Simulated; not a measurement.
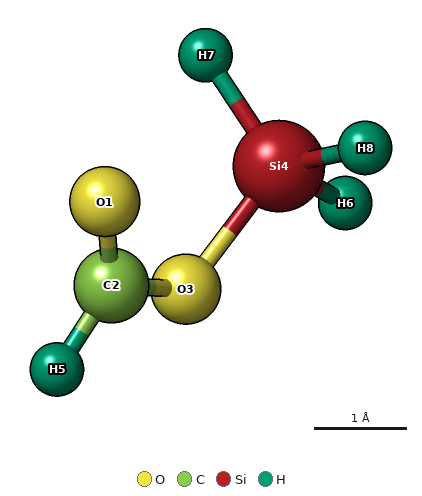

Fig. 1: The input geometry (ball-and-stick view, seen at a tilt; atoms are numbered from 1 in the order of the input).

**Run report: CH$_{4}$O$_{2}$Si, nudged elastic band**

The run: nudged elastic band of CH$_{4}$O$_{2}$Si. Method and program: RKS B3LYP/6-31G*.

It belongs to a series of runs on one base structure; here: band between the two ends. Figures and captions count atoms from 1; the log counts them from 0 in places.

### Output
```
Engine: dft, x86_64-unknown-linux-gnu
Functional definition: B3LYP
  parameter a0 = 0.2
  parameter ax = 0.72
  parameter ac = 0.81
  exchange = (1 - a0 - ax)*slater_x + ax*b88_x + a0*exact_x
  correlation = (1 - ac)*vwn_rpa_c + ac*lyp_c
747 factors; integrals over basis functions are off by at most 7.3e-4 eV
mean field evaluation 1: about -13070.0493 eV, gradient 5.2e1 eV
mean field evaluation 2: about -13061.1832 eV, gradient 8.8e1 eV
mean field evaluation 4: about -13074.5651 eV, gradient 6.4e0 eV
mean field evaluation 8: about -13074.6568 eV, gradient 3.6e-2 eV
mean field -13074.65684323 eV, -480.4847766679 hartree, gradient 6.6e-6 eV, S^2 0.000000; 0 other end points of the search recorded, 0 dependent functions left out
the calculation of the forces begins
reference -13074.65704684 eV, -480.4847841505 hartree; 20, 20 occupied and 52, 52 virtual orbitals, 747 factors
747 factors; integrals over basis functions are off by at most 7.5e-4 eV
mean field evaluation 16: about -13069.3694 eV, gradient 5.4e1 eV
mean field -13074.41067805 eV, -480.4757302645 hartree, gradient 1.2e-5 eV, S^2 0.000000; 0 other end points of the search recorded, 0 dependent functions left out
[... from here on the field's lines of each further geometry are left out, up to the last ...]
NEB iter   1: max|band force component| = 5.695e1 eV/Å  barrier→ = 12.8381 eV  barrier← = 12.5919 eV  Δτ_max = 0.1556 Å  (219 SCF iters)
NEB iter   2: max|band force component| = 1.888e1 eV/Å  barrier→ = 5.4876 eV  barrier← = 5.2415 eV  Δτ_max = 0.2000 Å  (220 SCF iters)
NEB iter   3: max|band force component| = 9.935e0 eV/Å  barrier→ = 2.4119 eV  barrier← = 2.1657 eV  Δτ_max = 0.1894 Å  (210 SCF iters)
NEB iter   4: max|band force component| = 2.954e0 eV/Å  barrier→ = 0.8432 eV  barrier← = 0.5970 eV  Δτ_max = 0.1659 Å  (217 SCF iters)
NEB iter   5: max|band force component| = 2.232e0 eV/Å  barrier→ = 0.5833 eV  barrier← = 0.3371 eV  Δτ_max = 0.1013 Å  (206 SCF iters)
NEB iter   6: max|band force component| = 1.270e0 eV/Å  barrier→ = 0.3579 eV  barrier← = 0.1117 eV  Δτ_max = 0.0527 Å  (200 SCF iters)
NEB iter   7: max|band force component| = 7.020e-1 eV/Å  barrier→ = 0.3542 eV  barrier← = 0.1080 eV  Δτ_max = 0.0338 Å  (198 SCF iters)
NEB iter   8: max|band force component| = 4.119e-1 eV/Å  barrier→ = 0.3522 eV  barrier← = 0.1060 eV  CI = image 4  Δτ_max = 0.0455 Å  (207 SCF iters)
NEB iter   9: max|band force component| = 1.715e-1 eV/Å  barrier→ = 0.3526 eV  barrier← = 0.1064 eV  CI = image 4  Δτ_max = 0.0747 Å  (203 SCF iters)
NEB iter  10: max|band force component| = 4.624e-1 eV/Å  barrier→ = 0.3522 eV  barrier← = 0.1061 eV  CI = image 4  Δτ_max = 0.0376 Å  (200 SCF iters)
NEB iter  11: max|band force component| = 4.415e-1 eV/Å  barrier→ = 0.3523 eV  barrier← = 0.1061 eV  CI = image 4  Δτ_max = 0.0373 Å  (203 SCF iters)
NEB iter  12: max|band force component| = 2.580e-1 eV/Å  barrier→ = 0.3526 eV  barrier← = 0.1064 eV  CI = image 4  Δτ_max = 0.0374 Å  (204 SCF iters)
NEB iter  13: max|band force component| = 6.349e-1 eV/Å  barrier→ = 0.3527 eV  barrier← = 0.1066 eV  CI = image 4  Δτ_max = 0.0188 Å  (199 SCF iters)
NEB iter  14: max|band force component| = 2.557e-1 eV/Å  barrier→ = 0.3522 eV  barrier← = 0.1061 eV  CI = image 4  Δτ_max = 0.0372 Å  (198 SCF iters)
NEB iter  15: max|band force component| = 8.033e-2 eV/Å  barrier→ = 0.3522 eV  barrier← = 0.1060 eV  CI = image 4  Δτ_max = 0.0560 Å  (187 SCF iters)
NEB iter  16: max|band force component| = 1.250e-1 eV/Å  barrier→ = 0.3522 eV  barrier← = 0.1060 eV  CI = image 4  Δτ_max = 0.0280 Å  (184 SCF iters)
NEB iter  17: max|band force component| = 6.087e-2 eV/Å  barrier→ = 0.3522 eV  barrier← = 0.1060 eV  CI = image 4  Δτ_max = 0.0308 Å  (173 SCF iters)
the calculation of the forces begins
reference -13074.41936513 eV, -480.4760495087 hartree; 20, 20 occupied and 52, 52 virtual orbitals, 747 factors
747 factors; integrals over basis functions are off by at most 6.5e-4 eV
mean field evaluation 1056: about -13074.3046 eV, gradient 5.2e-2 eV
mean field -13074.30464755 eV, -480.4718337155 hartree, gradient 1.4e-5 eV, S^2 0.000000; 1 other end points of the search recorded, 0 dependent functions left out
the calculation of the forces begins
reference -13074.30485759 eV, -480.4718414343 hartree; 20, 20 occupied and 52, 52 virtual orbitals, 747 factors
NEB iter  18: max|band force component| = 4.677e-2 eV/Å  barrier→ = 0.3522 eV  barrier← = 0.1060 eV  CI = image 4  Δτ_max = 0.0000 Å  (362 SCF iters)
```

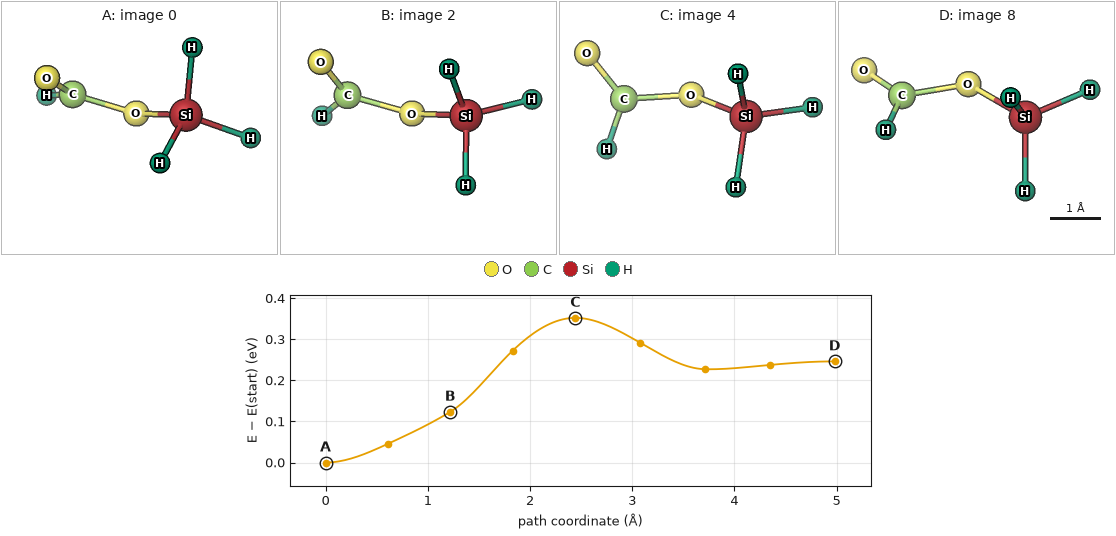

Fig. 2: Images of the last band (counted from 0; ball-and-stick, seen at a tilt) above the energy along the path; the line is a cubic interpolation that uses the forces. The highest image is number 4, 0.352 eV above the start and 0.106 eV above the end (the climbing image); the end lies 0.246 eV above the start. The path is 4.98 Å long. The band converged in 18 iterations.

```
Total energy: -13074.30485759 eV, -480.4718414343 hartree
Atom 0 at     2.331846    -0.666855     0.480842 Å, force    -0.000032     0.000055     0.000291 eV/Å
Atom 1 at     1.552877     0.212821     0.245955 Å, force    -0.000179     0.000240     0.000526 eV/Å
Atom 2 at     0.492734     0.091011    -0.593720 Å, force    -0.000596    -0.000243    -0.001449 eV/Å
Atom 3 at    -1.132565    -0.180877    -0.268342 Å, force     0.000426    -0.000005     0.000369 eV/Å
Atom 4 at     1.640252     1.235574     0.651974 Å, force     0.000366     0.000004     0.000163 eV/Å
Atom 5 at    -1.822783    -0.062382    -1.570345 Å, force     0.000020     0.000003     0.000117 eV/Å
Atom 6 at    -1.332102    -1.530393     0.314222 Å, force    -0.000069    -0.000054    -0.000132 eV/Å
Atom 7 at    -1.638060     0.844003     0.683715 Å, force     0.000064    -0.000001     0.000115 eV/Å
Dipole moment:    -0.470279     0.319667     0.054543 e Å
this run last wrote the band of iteration 18 to [file]
```

### The last band as extended XYZ (Å, eV, eV/Å)
```
8
Properties=species:S:1:pos:R:3:forces:R:3 image=0 energy=-13074.65684
O     1.3772   -0.2301    1.2972   -0.0002   0.0007   0.0009
C     1.4631    0.3132    0.2222   -0.0052  -0.0070  -0.0013
O     0.4547    0.4392   -0.6555    0.0015   0.0060  -0.0080
Si   -1.0776   -0.2177   -0.2389    0.0010  -0.0015   0.0013
H     2.3829    0.7716   -0.1700    0.0014   0.0021   0.0047
H    -1.9049    0.1086   -1.4219   -0.0015  -0.0012   0.0014
H    -0.9842   -1.6841   -0.0593    0.0004  -0.0007   0.0005
H    -1.6189    0.4421    0.9705    0.0026   0.0017   0.0005
8
Properties=species:S:1:pos:R:3:forces:R:3 image=1 energy=-13074.61111
O     1.5705   -0.5525    1.0825   -0.0353   0.0443   0.0640
C     1.4997    0.2812    0.2148   -0.0262   0.0108  -0.0166
O     0.4081    0.5505   -0.5249    0.0119  -0.0065  -0.0070
Si   -1.1072   -0.1895   -0.2230    0.0035   0.0001  -0.0027
H     2.3312    0.9370   -0.0840    0.0229  -0.0334  -0.0336
H    -1.8360   -0.0163   -1.4993   -0.0090   0.0242   0.0076
H    -0.9873   -1.6238    0.1149    0.0163  -0.0122  -0.0352
H    -1.7868    0.5564    0.8632    0.0156  -0.0274   0.0236
8
Properties=species:S:1:pos:R:3:forces:R:3 image=2 energy=-13074.53318
O     1.7921   -0.7711    0.7765   -0.0719   0.0063   0.0544
C     1.5367    0.2616    0.2146   -0.0202   0.0178  -0.0135
O     0.3863    0.5608   -0.4222   -0.0151   0.0562   0.0412
Si   -1.1329   -0.1835   -0.2218    0.0047   0.0082   0.0021
H     2.2240    1.1184    0.1476    0.0793  -0.0439  -0.0756
H    -1.7765   -0.1193   -1.5533    0.0138   0.0041  -0.0002
H    -1.0583   -1.5808    0.2572    0.0466  -0.0097  -0.0230
H    -1.8794    0.6568    0.7458   -0.0372  -0.0391   0.0145
8
Properties=species:S:1:pos:R:3:forces:R:3 image=3 energy=-13074.38411
O     2.0589   -0.7793    0.6047   -0.1112  -0.0467   0.0494
C     1.5547    0.2452    0.2351    0.0010   0.0224  -0.0008
O     0.4354    0.3530   -0.5182   -0.0259   0.1014   0.0289
Si   -1.1378   -0.1921   -0.2528   -0.0009  -0.0045   0.0041
H     1.9593    1.2466    0.4501    0.1307   0.0027  -0.0733
H    -1.8085   -0.1129   -1.5688    0.0082  -0.0142  -0.0025
H    -1.1976   -1.5690    0.2913    0.0529  -0.0196  -0.0168
H    -1.7722    0.7514    0.7029   -0.0549  -0.0415   0.0111
8
Properties=species:S:1:pos:R:3:forces:R:3 image=4 energy=-13074.30465
O     2.3318   -0.6669    0.4808    0.0000   0.0001   0.0003
C     1.5529    0.2128    0.2460   -0.0002   0.0002   0.0005
O     0.4927    0.0910   -0.5937   -0.0006  -0.0002  -0.0014
Si   -1.1326   -0.1809   -0.2683    0.0004   0.0000   0.0004
H     1.6403    1.2356    0.6520    0.0004   0.0000   0.0002
H    -1.8228   -0.0624   -1.5703    0.0000   0.0000   0.0001
H    -1.3321   -1.5304    0.3142   -0.0001  -0.0001  -0.0001
H    -1.6381    0.8440    0.6837    0.0001   0.0000   0.0001
8
Properties=species:S:1:pos:R:3:forces:R:3 image=5 energy=-13074.36506
O     2.6062   -0.3179    0.2327    0.0697   0.0843  -0.0306
C     1.5465    0.2402    0.2446   -0.0460  -0.0403   0.0308
O     0.5256   -0.0924   -0.5821    0.0157  -0.0476  -0.0122
Si   -1.1253   -0.2145   -0.2727    0.0076  -0.0047  -0.0006
H     1.3106    1.0948    0.9056   -0.0437  -0.0371   0.0066
H    -1.8205    0.0822   -1.5437    0.0077   0.0123   0.0014
H    -1.4189   -1.5972    0.1736   -0.0464   0.0103   0.0099
H    -1.5319    0.7478    0.7865    0.0355   0.0228  -0.0053
8
Properties=species:S:1:pos:R:3:forces:R:3 image=6 energy=-13074.42958
O     2.6936    0.2016    0.0093   -0.0125  -0.0040  -0.0286
C     1.5210    0.2929    0.2370    0.0346  -0.0065  -0.0077
O     0.5664   -0.2612   -0.5489    0.0239  -0.0028   0.0162
Si   -1.1013   -0.2793   -0.2718   -0.0140  -0.0018  -0.0008
H     1.1097    0.8398    1.1044   -0.0371   0.0110   0.0238
H    -1.7711    0.2507   -1.4802    0.0063   0.0025   0.0014
H    -1.5232   -1.6754   -0.0142   -0.0045   0.0023  -0.0010
H    -1.4028    0.5739    0.9088    0.0033  -0.0008  -0.0034
8
Properties=species:S:1:pos:R:3:forces:R:3 image=7 energy=-13074.41916
O     2.6485    0.5201   -0.0664    0.0011  -0.0061  -0.0018
C     1.5122    0.3156    0.2535   -0.0093  -0.0041  -0.0013
O     0.5224    0.0846   -0.6414    0.0115   0.0003   0.0079
Si   -1.0988   -0.2540   -0.2923   -0.0023  -0.0079  -0.0004
H     1.1680    0.3026    1.3051   -0.0024   0.0182  -0.0029
H    -1.8710    0.1984   -1.4679   -0.0011   0.0056   0.0020
H    -1.2792   -1.7105   -0.0760   -0.0031  -0.0004  -0.0066
H    -1.5099    0.4861    0.9297    0.0056  -0.0056   0.0031
8
Properties=species:S:1:pos:R:3:forces:R:3 image=8 energy=-13074.41068
O     2.5851    0.7714   -0.0274    0.0014   0.0026  -0.0038
C     1.5111    0.3164    0.2467    0.0033  -0.0014   0.0022
O     0.4418    0.3999   -0.5783   -0.0038   0.0015  -0.0042
Si   -1.1092   -0.2104   -0.2754   -0.0014  -0.0005   0.0001
H     1.3013   -0.2109    1.1969   -0.0014  -0.0032   0.0066
H    -1.9014    0.1359   -1.4726    0.0005   0.0001   0.0000
H    -1.0541   -1.6824   -0.0851    0.0007   0.0008  -0.0002
H    -1.6824    0.4231    0.9396    0.0007   0.0000  -0.0006
```

The run was set up as follows.

### Input file
```yaml
crystal:
  periodic: [false, false, false]
  atoms:
    - { symbol: O, position_ang: [1.377247, -0.230051, 1.297193] }
    - { symbol: C, position_ang: [1.463067, 0.313197, 0.222155] }
    - { symbol: O, position_ang: [0.454652, 0.439235, -0.655482] }
    - { symbol: Si, position_ang: [-1.077592, -0.217732, -0.238944] }
    - { symbol: H, position_ang: [2.382927, 0.771648, -0.16996] }
    - { symbol: H, position_ang: [-1.904926, 0.108559, -1.421919] }
    - { symbol: H, position_ang: [-0.984247, -1.684089, -0.05926] }
    - { symbol: H, position_ang: [-1.618928, 0.442134, 0.970517] }
basis:
  gaussian: { orbitals: "6-31G*" }
hamiltonian:
  xc: b3lyp
neb:
  order_check: false
  images: 7
  f_tol: 0.05
  max_iterations: 42
  final_atoms:
    - { symbol: O, position_ang: [2.58513562, 0.77135982, -0.02740419] }
    - { symbol: C, position_ang: [1.51106636, 0.3163824, 0.24665155] }
    - { symbol: O, position_ang: [0.44182238, 0.39988088, -0.57832613] }
    - { symbol: Si, position_ang: [-1.10921022, -0.21039145, -0.27539365] }
    - { symbol: H, position_ang: [1.3012935, -0.21090536, 1.19685934] }
    - { symbol: H, position_ang: [-1.90140642, 0.13588284, -1.47255182] }
    - { symbol: H, position_ang: [-1.05414559, -1.6823851, -0.085127] }
    - { symbol: H, position_ang: [-1.68235563, 0.42307696, 0.9395919] }
  initial_path:
    images:
      - { positions_ang: [[1.377247, -0.230051, 1.297193], [1.463067, 0.313197, 0.222155], [0.454652, 0.439235, -0.655482], [-1.077592, -0.217732, -0.238944], [2.382927, 0.771648, -0.16996], [-1.904926, 0.108559, -1.421919], [-0.984247, -1.684089, -0.05926], [-1.618928, 0.442134, 0.970517]] }
      - { positions_ang: [[1.59434601, -0.35702426, 1.11861463], [1.46616248, 0.28161937, 0.22642631], [0.45428981, 0.37299548, -0.66348508], [-1.06099421, -0.20264403, -0.24814632], [2.1809819, 0.88322465, 0.03313872], [-1.90582614, 0.06182382, -1.44426279], [-1.03176039, -1.64539043, 0.02710948], [-1.60499945, 0.54829641, 0.89490504]] }
      - { positions_ang: [[1.81144503, -0.48399752, 0.94003626], [1.46925796, 0.25004173, 0.23069763], [0.45392761, 0.30675596, -0.67148816], [-1.04439643, -0.18755607, -0.25734864], [1.9790368, 0.99480131, 0.23623744], [-1.90672629, 0.01508865, -1.46660658], [-1.07927377, -1.60669186, 0.11347897], [-1.5910709, 0.65445881, 0.81929309]] }
      - { positions_ang: [[2.02854404, -0.61097079, 0.76145789], [1.47235344, 0.2184641, 0.23496894], [0.45356542, 0.24051643, -0.67949124], [-1.02779864, -0.1724681, -0.26655097], [1.77709169, 1.10637796, 0.43933616], [-1.90762643, -0.03164653, -1.48895037], [-1.12678716, -1.5679933, 0.19984845], [-1.57714236, 0.76062122, 0.74368113]] }
      - { positions_ang: [[2.24564306, -0.73794405, 0.58287953], [1.47544892, 0.18688647, 0.23924025], [0.45320322, 0.17427691, -0.68749432], [-1.01120086, -0.15738014, -0.27575329], [1.57514659, 1.21795462, 0.64243488], [-1.90852658, -0.07838171, -1.51129416], [-1.17430055, -1.52929473, 0.28621793], [-1.56321381, 0.86678362, 0.66806917]] }
      - { positions_ang: [[2.3305162, -0.36061808, 0.4303086], [1.48435328, 0.21926045, 0.24109308], [0.45035801, 0.23067791, -0.66020227], [-1.0357032, -0.17063297, -0.27566338], [1.50668332, 0.86073962, 0.781041], [-1.90674654, -0.02481557, -1.50160857], [-1.14426181, -1.56756732, 0.1933817], [-1.59299926, 0.75585696, 0.73594986]] }
      - { positions_ang: [[2.41538934, 0.01670789, 0.27773767], [1.49325764, 0.25163443, 0.2429459], [0.4475128, 0.2870789, -0.63291022], [-1.06020554, -0.18388579, -0.27557347], [1.43822004, 0.50352463, 0.91964711], [-1.9049665, 0.02875057, -1.49192299], [-1.11422307, -1.60583991, 0.10054547], [-1.62278472, 0.64493029, 0.80383054]] }
      - { positions_ang: [[2.50026248, 0.39403385, 0.12516674], [1.502162, 0.28400842, 0.24479873], [0.44466759, 0.34347989, -0.60561817], [-1.08470788, -0.19713862, -0.27548356], [1.36975677, 0.14630963, 1.05825322], [-1.90318646, 0.0823167, -1.4822374], [-1.08418433, -1.6441125, 0.00770923], [-1.65257017, 0.53400363, 0.87171122]] }
      - { positions_ang: [[2.58513562, 0.77135982, -0.02740419], [1.51106636, 0.3163824, 0.24665155], [0.44182238, 0.39988088, -0.57832613], [-1.10921022, -0.21039145, -0.27539365], [1.3012935, -0.21090536, 1.19685934], [-1.90140642, 0.13588284, -1.47255182], [-1.05414559, -1.6823851, -0.085127], [-1.68235563, 0.42307696, 0.9395919]] }
```

Launch command:
```bash
dft run input.yaml --threads 1 --pin off --max-ram 2048MiB --backend cpu --events-out ev --progress --plain --runs-dir out
```

### Summary

```json
{"quantity": "outcome", "value": "converged"}
{"quantity": "highest image above the start", "value": "0.352 eV"}
{"quantity": "highest image above the end", "value": "0.106 eV"}
{"quantity": "hardware", "value": "1 thread of Intel Xeon @ 2.50GHz (Skylake/Cascade Lake), 189 GiB of memory available, shared host"}
{"quantity": "wall time", "value": "12 min"}
{"quantity": "peak memory", "value": "0.15 GiB"}
```

### Remarks

Whether the highest image is a saddle point, and of what order, was not checked.
